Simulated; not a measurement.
# TaBrF4: what a guessed cell relaxes into, part 2 of 4

Aim: relax a trial structure of TaBrF4 and see where it ends.

DFT PBE, scalar-relativistic, plane waves, PAW. The steps go on from the part before.

## Step 4: A loose first relaxation

input.yaml

```yaml
crystal:
  lattice:
    - [3.68948313, 0.0, 0.0]
    - [0.0, 3.68948313, 0.0]
    - [0.0, 0.0, 6.48450032]
  atoms:
    - { symbol: Ta, position: [0.5, 0.5, 0.5], spin: 1.0 }
    - { symbol: Br, position: [0.0, 0.0, 0.0] }
    - { symbol: F, position: [0.5, 0.0, 0.0] }
    - { symbol: F, position: [0.0, 0.5, 0.0] }
    - { symbol: F, position: [0.0, 0.0, 0.2737] }
    - { symbol: F, position: [0.0, 0.0, 0.7263] }
basis:
  ecutwfc: 420
kpoints:
  mp_grid: { grid: [6, 6, 4] }
hamiltonian:
  xc: pbe
scf:
  occupations: { method: gaussian, width: 0.1 }
  lower_state_search: "off"
output:
  forces: true
  stress: true
  eigenvalues: true
  populations: true
magnetization:
  spin_polarized: true
relax:
  adjacent_minimum: "off"
  f_tol: 0.04
  max_steps: 70
  cell: { stress_tol: 0.4 }
```

Run with:

```bash
> dft run input.yaml --threads 1 --pin off --max-ram 2560MiB --backend cpu --events-out ev --progress --plain --runs-dir out
```

Output:

```text
Warning: RAYON_NUM_THREADS=1 ignored (pool sized by the plan → 1); use --threads N
Engine: dft, x86_64-unknown-linux-gnu
Pseudopotentials: kind: paw
Pseudopotential: Ta, paw, valence charge 13, recommended cutoff 420 eV (normal), Ta.paw
Pseudopotential: Br, paw, valence charge 7, recommended cutoff 420 eV (normal), Br.paw
Pseudopotential: F, paw, valence charge 7, recommended cutoff 420 eV (normal), F.paw
Functional definition: PBE
  parameter kappa = 0.804
  parameter beta = 0.06672455060314922
  exchange = pbe_x(kappa = kappa, mu = beta*pi^2/3)
  correlation = pbe_c(beta = beta)
Crystal: 6 atoms, lattice volume = 88.269 Å³
Basis set: ecut = 420 eV, 1749 PW (Γ), exchange–correlation on 50×50×90 points (8 copies of the dense FFT grid, shifted against one another)
Bands: 31, of which v1, the nominal top of the filled ones, is band 24 counted from 1 (23 counted from 0)
Symmetry: 16 space group operations
Space group: P4/mmm (ITA 123), of the structure as read, at distance tolerance 4.5e-5 Å
Magnetic group: BNS 123.339 (UNI 999), of the structure as read, at distance tolerance 4.5e-5 Å
k-points: 30 of 144
Non-local potential: Ta, projectors of the file, l = 0: 3, l = 1: 2, l = 2: 2, l = 3: 1
Non-local potential: Br, projectors of the file, l = 0: 2, l = 1: 2, l = 2: 2
Non-local potential: F, projectors of the file, l = 0: 2, l = 1: 2, l = 2: 1
PAW form: soft (Blöchl's): semilocal exchange-correlation on the pseudo side does not see the compensation charge
PAW one-centre angular grid: Ta, 590 points (default); XC on 64 Gauss nodes
PAW one-centre angular grid: Br, 110 points (default); XC on 64 Gauss nodes
PAW one-centre angular grid: F, 110 points (default); XC on 64 Gauss nodes
Initial density: superposition of atomic densities (chi_scale 0.1, normalization cell, long waves 13 % of neutral atoms (reshape's long-wave potential 1.13 eV rms, cloud 2.27 Å wide))
Starting moments: Σ|m| = 1 μB on 1 of 6 sites
Initial wavefunctions: pseudopotential atomic-orbital guess
Functional: x = pbe(κ = 0.804, μ = 0.2195149727645171), c = pbe(β = 0.06672455060314922)
SCF iter   1: F=—  HF=-15981.984523 eV  |F-HF|=—  |Δ(HF+E_count)|=         —  Δρ=2.42e-1 (↑2.19e-1 ↓2.42e-1)  dr2=6.41e2  dr2_m=3.22e-1  M=0.092 μB ∫|m|=0.108 μB  β_m=0.30  ethr=3.10e-3  ⟨swp⟩=6.4  Hψ=8796  notcnv=0
preconditioner: auto → Kerker (q_TF=auto, 2.465 Å⁻¹)  [metal: Δε(μ)=0.022 eV  Ē_g=11.090 eV  σ=0.100 eV  W_gap=0.12  n_scr=20 (ndim 8)  ℏωp=25.0 eV  f_vac=0.018  D(μ)=8.91/eV (n_scr^D=132)]
spin=Collinear: Kerker preconditioning applied to the charge; magnetization (m = ρ↑ − ρ↓) channel mixes plain (no charge-response kernel on spin).
SCF iter   2: F=—  HF=-15941.984626 eV  |F-HF|=—  |Δ(HF+E_count)|=    4.00e1  Δρ=8.54e-2 (↑8.54e-2 ↓8.16e-2)  dr2=5.45e1  dr2_m=1.04e-1  M=1.323 μB ∫|m|=1.323 μB  β_m=1.00  ethr=3.10e-3  ⟨swp⟩=3.9  Hψ=5476  notcnv=0  defer=85
SCF iter   3: F=—  HF=-15935.703524 eV  |F-HF|=—  |Δ(HF+E_count)|=    6.28e0  Δρ=5.31e-2 (↑5.31e-2 ↓3.85e-2)  dr2=2.73e1  dr2_m=3.36e-1  M=2.656 μB ∫|m|=2.662 μB  β_m=1.00  ethr=3.10e-3  ⟨swp⟩=3.3  Hψ=4085  notcnv=0  defer=51
SCF iter   4: F=—  HF=-15932.812578 eV  |F-HF|=—  |Δ(HF+E_count)|=    2.89e0  Δρ=2.90e-2 (↑2.90e-2 ↓2.37e-2)  dr2=2.90e0  dr2_m=3.75e-2  M=2.565 μB ∫|m|=2.570 μB  β_m=1.00  ethr=3.10e-3  ⟨swp⟩=3.4  Hψ=4821  notcnv=0  defer=58
SCF iter   5: F=—  HF=-15932.510743 eV  |F-HF|=—  |Δ(HF+E_count)|=   3.02e-1  Δρ=1.55e-2 (↑1.55e-2 ↓1.23e-2)  dr2=2.25e0  dr2_m=1.59e-2  M=2.662 μB ∫|m|=2.708 μB  β_m=1.00  ethr=3.10e-3  ⟨swp⟩=2.2  Hψ=3536  notcnv=0  defer=60
SCF iter   6: F=—  HF=-15932.406016 eV  |F-HF|=—  |Δ(HF+E_count)|=   1.05e-1  Δρ=2.74e-2 (↑2.74e-2 ↓1.92e-2)  dr2=3.41e0  dr2_m=7.10e-2  M=2.009 μB ∫|m|=2.018 μB  β_m=0.30  ethr=3.10e-3  ⟨swp⟩=3.1  Hψ=3665  notcnv=0  defer=60
SCF iter   7: F=—  HF=-15932.319545 eV  |F-HF|=—  |Δ(HF+E_count)|=   8.65e-2  Δρ=1.82e-2 (↑1.82e-2 ↓1.13e-2)  dr2=2.50e0  dr2_m=3.74e-2  M=2.880 μB ∫|m|=2.893 μB  β_m=1.00  ethr=3.10e-3  ⟨swp⟩=2.1  Hψ=2629  notcnv=0  defer=83
SCF iter   8: F=—  HF=-15932.127707 eV  |F-HF|=—  |Δ(HF+E_count)|=   1.92e-1  Δρ=6.96e-3 (↑5.21e-3 ↓6.96e-3)  dr2=1.24e-1  dr2_m=9.95e-3  M=2.614 μB ∫|m|=2.614 μB  β_m=0.30  ethr=3.10e-3  ⟨swp⟩=1.9  Hψ=2432  notcnv=0  defer=54
SCF iter   9: F=—  HF=-15932.132875 eV  |F-HF|=—  |Δ(HF+E_count)|=   5.17e-3  Δρ=8.07e-3 (↑8.07e-3 ↓3.77e-3)  dr2=1.73e-1  dr2_m=1.99e-2  M=2.458 μB ∫|m|=2.458 μB  β_m=0.30  ethr=2.58e-4  ⟨swp⟩=2.0  Hψ=3145  notcnv=0  defer=55
SCF iter  10: F=—  HF=-15932.124516 eV  |F-HF|=—  |Δ(HF+E_count)|=   8.36e-3  Δρ=2.51e-3 (↑2.37e-3 ↓2.51e-3)  dr2=5.87e-3  dr2_m=3.23e-3  M=2.555 μB ∫|m|=2.555 μB  β_m=1.00  ethr=2.58e-4  ⟨swp⟩=1.5  Hψ=2287  notcnv=0  defer=55
SCF iter  11: F=—  HF=-15932.130422 eV  |F-HF|=—  |Δ(HF+E_count)|=   5.91e-3  Δρ=3.23e-3 (↑3.23e-3 ↓1.62e-3)  dr2=4.95e-2  dr2_m=1.26e-3  M=2.489 μB ∫|m|=2.490 μB  β_m=0.30  ethr=1.22e-5  ⟨swp⟩=2.1  Hψ=3088  notcnv=0  defer=55
SCF iter  12: F=—  HF=-15932.128368 eV  |F-HF|=—  |Δ(HF+E_count)|=   2.05e-3  Δρ=8.96e-4 (↑8.96e-4 ↓8.77e-4)  dr2=7.10e-3  dr2_m=1.63e-4  M=2.564 μB ∫|m|=2.564 μB  β_m=1.00  ethr=1.22e-5  ⟨swp⟩=2.0  Hψ=2589  notcnv=0  defer=55
SCF iter  13: F=—  HF=-15932.128189 eV  |F-HF|=—  |Δ(HF+E_count)|=   1.79e-4  Δρ=5.63e-4 (↑5.63e-4 ↓3.34e-4)  dr2=3.35e-4  dr2_m=1.05e-4  M=2.548 μB ∫|m|=2.548 μB  β_m=0.30  ethr=1.22e-5  ⟨swp⟩=1.0  Hψ=1914  notcnv=0  defer=55
SCF iter  14: F=—  HF=-15932.128326 eV  |F-HF|=—  |Δ(HF+E_count)|=   1.37e-4  Δρ=7.40e-4 (↑7.40e-4 ↓2.18e-4)  dr2=1.71e-3  dr2_m=1.25e-4  M=2.541 μB ∫|m|=2.542 μB  β_m=0.30  ethr=6.97e-7  ⟨swp⟩=2.0  Hψ=2608  notcnv=0  defer=55
SCF iter  15: F=—  HF=-15932.128275 eV  |F-HF|=—  |Δ(HF+E_count)|=   5.11e-5  Δρ=2.25e-4 (↑1.18e-4 ↓2.25e-4)  dr2=6.76e-5  dr2_m=2.11e-5  M=2.554 μB ∫|m|=2.554 μB  β_m=0.30  ethr=6.97e-7  ⟨swp⟩=1.8  Hψ=1880  notcnv=0  defer=55
Mixer restart at iter 15: flushing history
spin-set hold released at iteration 15 (site moments' squared step at or under half its running peak, from the soft ceiling on): the magnetisation degrees of freedom join the quasi-Newton model from the next iteration; the mixer history was flushed
SCF iter  16: F=—  HF=-15932.128201 eV  |F-HF|=—  |Δ(HF+E_count)|=   7.47e-5  Δρ=1.74e-4 (↑1.74e-4 ↓1.47e-4)  dr2=3.03e-6  dr2_m=1.99e-5  M=2.553 μB ∫|m|=2.553 μB  β_m=0.55  ethr=1.41e-7  ⟨swp⟩=1.4  Hψ=1908  notcnv=0  defer=55
SCF iter  17: F=—  HF=-15932.128218 eV  |F-HF|=—  |Δ(HF+E_count)|=   1.69e-5  Δρ=1.18e-4 (↑1.18e-4 ↓1.15e-4)  dr2=1.20e-6  dr2_m=1.06e-5  M=2.554 μB ∫|m|=2.555 μB  β_m=0.47  ethr=6.31e-9  ⟨swp⟩=2.3  Hψ=3138  notcnv=0  defer=55
SCF iter  18: F=—  HF=-15932.128230 eV  |F-HF|=—  |Δ(HF+E_count)|=   1.22e-5  Δρ=7.28e-5 (↑7.28e-5 ↓5.41e-5)  dr2=6.52e-7  dr2_m=3.17e-6  M=2.556 μB ∫|m|=2.557 μB  β_m=0.76  ethr=2.50e-9  ⟨swp⟩=2.7  Hψ=3410  notcnv=0  defer=55
SCF iter  19: F=—  HF=-15932.128234 eV  |F-HF|=—  |Δ(HF+E_count)|=   4.24e-6  Δρ=2.15e-5 (↑1.53e-5 ↓2.15e-5)  dr2=5.55e-7  dr2_m=1.64e-7  M=2.559 μB ∫|m|=2.559 μB  β_m=0.82  ethr=1.36e-9  ⟨swp⟩=3.0  Hψ=3677  notcnv=0  defer=55
iter 20 did not close the SCF: its close was put off for a magnetic moment that had not settled (scf_convergence_deferred on its scf_iter line)
SCF iter  20: F=-15932.128234 eV  HF=-15932.128234 eV  |F-HF|=1.49e-9  |Δ(HF+E_count)|=   1.42e-7  Δρ=3.76e-6 (↑3.22e-6 ↓3.76e-6)  dr2=1.63e-8  dr2_m=5.59e-9  M=2.559 μB ∫|m|=2.560 μB  β_m=0.91  ethr=2.08e-10  ⟨swp⟩=8.2  Hψ=9260  notcnv=0
iter 21 did not close the SCF: its close was put off until two iterations running show no level that it waits for move by more than its bar (scf_convergence_deferred on its scf_iter line)
SCF iter  21: F=-15932.128234 eV  HF=-15932.128234 eV  |F-HF|=5.79e-9  |Δ(HF+E_count)|=   1.15e-8  Δρ=2.37e-6 (↑2.37e-6 ↓2.13e-6)  dr2=9.00e-9  dr2_m=4.38e-10  M=2.559 μB ∫|m|=2.560 μB  β_m=0.81  ethr=3.39e-11  ⟨swp⟩=2.3  Hψ=6304  notcnv=0
SCF iter  22: F=-15932.128234 eV  HF=-15932.128234 eV  |F-HF|=8.37e-11  |Δ(HF+E_count)|=  3.42e-10  Δρ=6.11e-7 (↑6.11e-7 ↓4.00e-7)  dr2=4.43e-10  dr2_m=1.06e-10  M=2.559 μB ∫|m|=2.560 μB  ethr=1.88e-11  ⟨swp⟩=1.9  Hψ=5234  notcnv=0
SCF 1 converged in 22 iterations: F = -15932.128234 eV  dr2 = 4.43e-10
relax step   1: F+E_penalty+E_count = -15932.12823415 eV  Δ(F+E_penalty+E_count) = +0.000e0 eV  max|allowed force component| = 3.993e0 eV/Å  Δτ_max = 0.0000 Å  P = +39.466 GPa  Ω = 88.269 Å³  (22 SCF iters, dr2 threshold 1.00e-7 eV, accepted)
[... from here on, the SCF cycles and remarks between the steps are left out, and one step in 2 is shown ...]
relax step   2: F+E_penalty+E_count = -15934.30695835 eV  Δ(F+E_penalty+E_count) = -2.179e0 eV  max|allowed force component| = 2.145e0 eV/Å  Δτ_max = 0.0255 Å  P = +18.544 GPa  Ω = 99.834 Å³  energy of the carried Pulay correction = -3.662e-2 eV  (20 SCF iters, dr2 threshold 6.00e-7 eV, accepted)
relax step   4: F+E_penalty+E_count = -15935.49019987 eV  Δ(F+E_penalty+E_count) = -1.973e-1 eV  max|allowed force component| = 8.208e-2 eV/Å  Δτ_max = 0.1419 Å  P = +0.627 GPa  Ω = 109.064 Å³  energy of the carried Pulay correction = -6.279e-2 eV  (12 SCF iters, dr2 threshold 6.00e-7 eV, accepted)
relax step   6: F+E_penalty+E_count = -15935.49601141 eV  Δ(F+E_penalty+E_count) = -4.923e-3 eV  max|allowed force component| = 8.191e-2 eV/Å  Δτ_max = 0.0149 Å  P = +0.001 GPa  Ω = 110.108 Å³  energy of the carried Pulay correction = -6.560e-2 eV  (7 SCF iters, dr2 threshold 6.00e-7 eV, accepted)
relax step   8: F+E_penalty+E_count = -15935.53938210 eV  Δ(F+E_penalty+E_count) = -3.724e-2 eV  max|allowed force component| = 2.665e-1 eV/Å  Δτ_max = 0.0461 Å  P = +0.165 GPa  Ω = 109.750 Å³  energy of the carried Pulay correction = -6.464e-2 eV  (11 SCF iters, dr2 threshold 6.00e-7 eV, accepted)
relax step  10: F+E_penalty+E_count = -15936.18790216 eV  Δ(F+E_penalty+E_count) = -4.491e-1 eV  max|allowed force component| = 1.868e-1 eV/Å  Δτ_max = 0.0938 Å  P = +0.766 GPa  Ω = 109.584 Å³  energy of the carried Pulay correction = -6.419e-2 eV  (13 SCF iters, dr2 threshold 6.00e-7 eV, accepted)
relax step  12: F+E_penalty+E_count = -15936.50881407 eV  Δ(F+E_penalty+E_count) = +9.781e-3 eV  max|allowed force component| = 7.318e-1 eV/Å  Δτ_max = 0.0693 Å  P = +1.735 GPa  Ω = 109.404 Å³  energy of the carried Pulay correction = -6.371e-2 eV  (13 SCF iters, dr2 threshold 6.00e-7 eV, rejected (line search))
relax step  14: F+E_penalty+E_count = -15936.58575098 eV  Δ(F+E_penalty+E_count) = -1.071e-2 eV  max|allowed force component| = 5.288e-2 eV/Å  Δτ_max = 0.0212 Å  P = +0.231 GPa  Ω = 110.518 Å³  energy of the carried Pulay correction = -6.670e-2 eV  (8 SCF iters, dr2 threshold 6.00e-7 eV, accepted)
relax step  16: F+E_penalty+E_count = -15937.06362917 eV  Δ(F+E_penalty+E_count) = -4.782e-1 eV  max|allowed force component| = 8.428e-2 eV/Å  Δτ_max = 0.0000 Å  P = +5.411 GPa  Ω = 110.755 Å³  stress off target by 1.00e1 GPa  SCF on the basis re-selected at this cell (its energy is not comparable with the rows above)  (10 SCF iters)
relax step  18: F+E_penalty+E_count = -15937.36612131 eV  Δ(F+E_penalty+E_count) = -7.772e-2 eV  max|allowed force component| = 1.492e-1 eV/Å  Δτ_max = 0.0212 Å  P = +0.589 GPa  Ω = 122.938 Å³  energy of the carried Pulay correction = -5.911e-2 eV  (12 SCF iters, dr2 threshold 6.00e-7 eV, accepted)
relax step  20: F+E_penalty+E_count = -15937.36612492 eV  Δ(F+E_penalty+E_count) = -2.094e-3 eV  max|allowed force component| = 7.476e-3 eV/Å  Δτ_max = 0.0036 Å  P = -0.017 GPa  Ω = 125.133 Å³  energy of the carried Pulay correction = -7.400e-2 eV  (9 SCF iters, dr2 threshold 1.19e-7 eV, accepted)
relax step  22: F+E_penalty+E_count = -15937.53618860 eV  Δ(F+E_penalty+E_count) = -2.980e-2 eV  max|allowed force component| = 1.056e-2 eV/Å  Δτ_max = 0.0185 Å  P = +0.634 GPa  Ω = 128.398 Å³  energy of the carried Pulay correction = -1.046e-2 eV  (11 SCF iters, dr2 threshold 6.00e-7 eV, accepted)
relax step  24: F+E_penalty+E_count = -15937.58558727 eV  Δ(F+E_penalty+E_count) = -4.977e-2 eV  max|allowed force component| = 1.237e-2 eV/Å  Δτ_max = 0.0000 Å  P = +0.228 GPa  Ω = 133.591 Å³  stress off target by 7.73e-1 GPa  SCF on the basis re-selected at this cell (its energy is not comparable with the rows above)  (9 SCF iters)
relax step  26: F+E_penalty+E_count = -15937.58307306 eV  Δ(F+E_penalty+E_count) = +4.451e-3 eV  max|allowed force component| = 1.122e-3 eV/Å  Δτ_max = 0.0117 Å  P = +0.005 GPa  Ω = 138.181 Å³  energy of the carried Pulay correction = -1.415e-2 eV  (13 SCF iters, accepted)
relax step  27: F+E_penalty+E_count = -15937.60126192 eV  Δ(F+E_penalty+E_count) = -1.819e-2 eV  max|allowed force component| = 2.228e-3 eV/Å  Δτ_max = 0.0000 Å  P = +0.102 GPa  Ω = 138.181 Å³  stress off target by 3.32e-1 GPa  SCF on the basis re-selected at this cell (its energy is not comparable with the rows above)  (9 SCF iters)
[... 1 line left out ...]
SCF converged after 9 iterations
Magnetization: 2.9516 μB (25.4758 up, 22.5242 down)
Absolute magnetization: 2.9701 μB (∫|ρ↑−ρ↓|, with the PAW one-centre terms)
Spin contamination: 0.0417 ħ² per cell (⟨S²⟩ above its minimum at these occupations)
Per-site moments (μB) at R_I (Å): [(2.0649680190453616, 1.2297129626968866), (0.0014217384654723482, 0.79892725069075), (0.0007199814083128406, 0.79892725069075), (0.0007199814083125548, 0.79892725069075), (0.0030942563523837867, 0.9708232935651953), (0.0030942563523836293, 0.9708232935651953)]
Free energy (F): -15937.601262 eV
Harris-Foulkes:  -15937.601262 eV  (|F-HF|=5.28e-10)
Internal energy: -15937.575055 eV  (E = F + TS)
E sigma→0 (E₀):  -15937.588159 eV
Entropy (-TS):   -0.026207 eV (-4.368 meV/atom)
Fermi energy:    2.874409 eV
--- Per-component energies (eV) ---
  E_band       = -569.912861
  E_kinetic    = 1311.900921
  E_local      = -4514.650634  (includes V_loc(G=0)·N_el)
  E_nonlocal   = 376.707896
  E_hartree    = 1672.376918
  E_xc         = -792.638834
  E_vxc        = -704.379422  (∫ρ·V_xc dr)
  E_paw        = -11442.329255  (= ΣΔE_a)
  E_vpaw       = -384.254057  (= ΣTr[D̂ρ^β])
  E_aug_tail   = 0.008244  (compensation charges beyond the density's cutoff)
  E_ewald      = -2548.950310
  E_smearing   = -0.026207  (= −TS)
  E_closure    = -0.000000  (closes the sum)
  Σ components = -15937.601262   (vs F -15937.601262, Δ=0.00e0)
--- Forces (eV/Å), atoms counted from 1 ---
  atom   1  Ta    -0.00000000     0.00000000     0.00000000
  atom   2  Br     0.00000000     0.00000000    -0.00000000
  atom   3  F      0.00000000    -0.00000000     0.00000000
  atom   4  F      0.00000000    -0.00000000    -0.00000000
  atom   5  F      0.00000000     0.00000000    -0.00222830
  atom   6  F     -0.00000000     0.00000000     0.00222830
  max |Σ_I F_I| component: 1.38e-28 eV/Å
--- Stress (GPa, compression-positive) ---
       -0.013263      -0.000000      -0.000000
       -0.000000      -0.013263       0.000000
       -0.000000       0.000000       0.331704
  P = ⅓ Tr σ = 0.1017 GPa (1.017 kbar)
--- Band table (eV; the first three rows and the last of 60) ---
[... 4 lines left out ...]
--- Relaxed structure (23 steps of the walk, 22 accepted, 4 SCFs on fresh bases) ---
  F+E_penalty+E_count = -15937.60126192 eV   max|allowed force component| = 2.228e-3 eV/Å   (the final SCF, on the basis selected at the relaxed cell)
  cell:  # Å, volume = 138.1812 Å³
    - [3.873586670015758, -1.59589197153163e-34, 0.0]
    - [-3.660577209700676e-33, 3.873586670015758, 0.0]
    - [0.0, 0.0, 9.209208257136442]
  atoms:
    - { symbol: Ta, position: [0.49999999999999994, 0.49999999999999994, 0.5] }
    - { symbol: Br, position: [-1.5680870036779519e-34, 3.5643602831975014e-35, 2.2293204183963082e-20] }
    - { symbol: F, position: [0.49999999999999994, 3.5579881475383675e-35, 2.2293204183963082e-20] }
    - { symbol: F, position: [7.636335513227705e-34, 0.49999999999999994, 2.2293204183963082e-20] }
    - { symbol: F, position: [-3.411800735291739e-34, -6.310538347762216e-36, 0.3722196876762066] }
    - { symbol: F, position: [-3.2102500843933353e-34, -2.3260419201058244e-35, 0.6277803123237934] }
--- Löwdin populations: 6 sites ---
  site symbol       q [e]    m [muB]
     0     Ta     11.8209     2.9154
     1     Br      5.9211     0.0019
     2      F      7.4129     0.0005
     3      F      7.4129     0.0005
     4      F      7.5796    -0.0006
     5      F      7.5796    -0.0006
  spilling = 0.005688 (of n_electrons = 48.000000)
```

Wall time 6.1 min (1 thread of Intel Xeon Platinum 8488C (Sapphire Rapids), shared host); peak memory 0.59 GiB.

Step by step:

```csv
step,energy from step 1 (eV/cell),largest force component (eV/Å),pressure (GPa),volume (Å³)
1,0.0000,3.9929,39.47,88.27
2,-2.1787,2.1455,18.54,99.83
3,-3.1647,0.9440,4.94,108.73
4,-3.3620,0.0821,0.63,109.06
5,-3.3629,0.1666,-0.01,110.31
6,-3.3678,0.0819,0.00,110.11
7,-3.3739,0.1161,0.03,110.00
8,-3.4111,0.2665,0.16,109.75
9,-3.6106,0.6389,0.70,109.73
10,-4.0597,0.1868,0.77,109.58
11,-4.3904,0.2234,0.55,109.96
12,-4.3806,0.7318,1.73,109.40
13,-4.4468,0.2815,-0.16,110.83
14,-4.4575,0.0529,0.23,110.52
15,-4.4572,0.0017,-0.01,110.75
16,-4.9354,0.0843,5.41,110.75
17,-5.1602,0.1322,2.49,117.22
18,-5.2379,0.1492,0.59,122.94
19,-5.2358,0.0436,-0.22,125.41
20,-5.2379,0.0075,-0.02,125.13
21,-5.3782,0.0043,1.03,125.13
22,-5.4080,0.0106,0.63,128.40
23,-5.4076,0.0144,-0.05,133.59
24,-5.4574,0.0124,0.23,133.59
25,-5.4593,0.0012,0.12,136.15
26,-5.4548,0.0011,0.00,138.18
27,-5.4730,0.0022,0.10,138.18
```

Step 1 is the start. Steps 16, 21, 24, 27 each repeat the geometry before them on a plane-wave basis chosen anew, so the energy can jump there without any move. Step 12 was tried and not accepted. The walk judges its steps with a correction for the finite basis (Pulay term) that this column leaves out, so accepted steps can climb here and lower ones be refused.

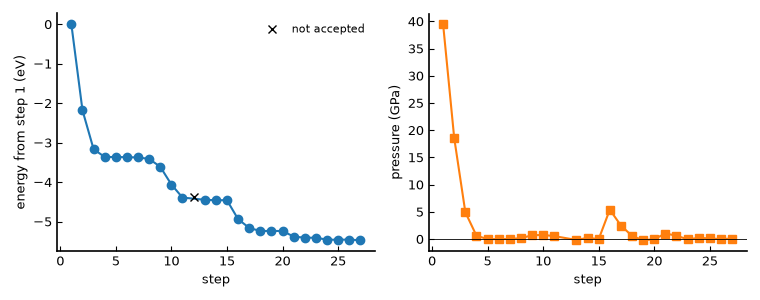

Energy and pressure along the relaxation.

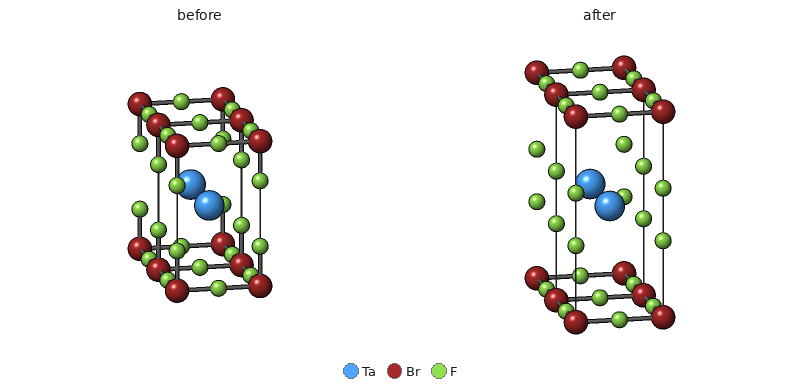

The structure before (left) and after (right) the relaxation, drawn at the same scale.

|  | before | after | change |
| --- | --- | --- | --- |
| a (Å) | 3.689 | 3.874 | +5.0 % |
| b (Å) | 3.689 | 3.874 | +5.0 % |
| c (Å) | 6.485 | 9.209 | +42.0 % |
| volume (Å³/atom) | 14.71 | 23.03 | +56.5 % |
| shortest distance (Å) | 1.775 | 1.937 | +9.1 % |
| space group (0.01 Å) | P4/mmm | P4/mmm | same |

The end holds layers, chains or molecules that no bond joins, and this functional has no dispersion term, so the space between them comes out too large.

Forces and stress were held to the start's 16 operations: a distortion of lower symmetry was not tested.

Per atom:

| atom | moment in the atom's sphere (μB) | Löwdin electrons |
| --- | --- | --- |
| Ta1 | 2.06 | 11.82 |
| Br2 | 0.00 | 5.92 |
| F3 | 0.00 | 7.41 |
| F4 | 0.00 | 7.41 |
| F5 | 0.00 | 7.58 |
| F6 | 0.00 | 7.58 |

The Löwdin counts miss 0.27 of the 48 electrons, which the atomic orbitals do not span, so they are no charges.

(Continued in part 3 of 4.)
